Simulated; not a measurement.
# Counting the atoms in a cell of HfSi

HfSi (space group Pm3̄m, No. 221), with a = 3.249 Å. This is the relaxed structure, by PBEsol.

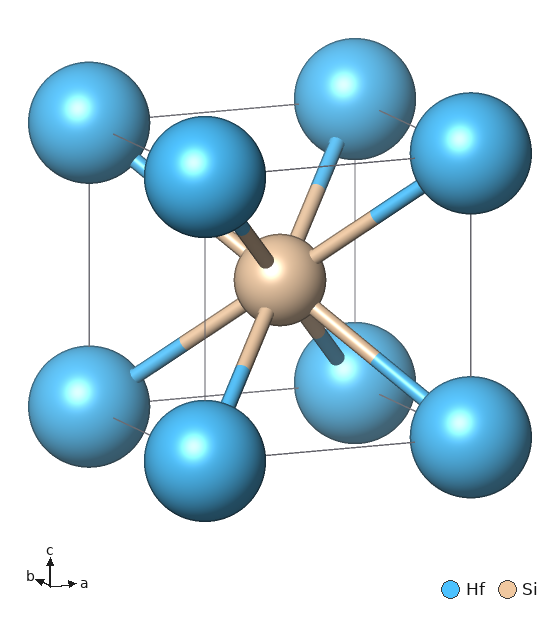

The picture shows more atoms than one cell owns: a corner is shared by eight cells, an edge by four and a face by two. That gives:

| element | place | drawn | share of each | atoms |
| --- | --- | --- | --- | --- |
| Hf | at a corner | 8 | 1/8 | 1 |
| Si | inside | 1 | 1 | 1 |

So the cell holds 1 Hf and 1 Si, which is one formula unit of HfSi.

Its volume is 34.31 Å³ and the atoms in it weigh 206.58 u, so the density is 206.58 × 1.6605 / 34.31 = 10.00 g/cm³.

This arrangement was built for the calculation; it isn't taken from a measured crystal.

Cost of the run (cell relaxation, PBEsol, HfSi, 2 atoms, k-mesh 14×14×14, cutoff 420 eV): 6.2 s of wall time on 2 threads of Arm Neoverse V1, shared host.
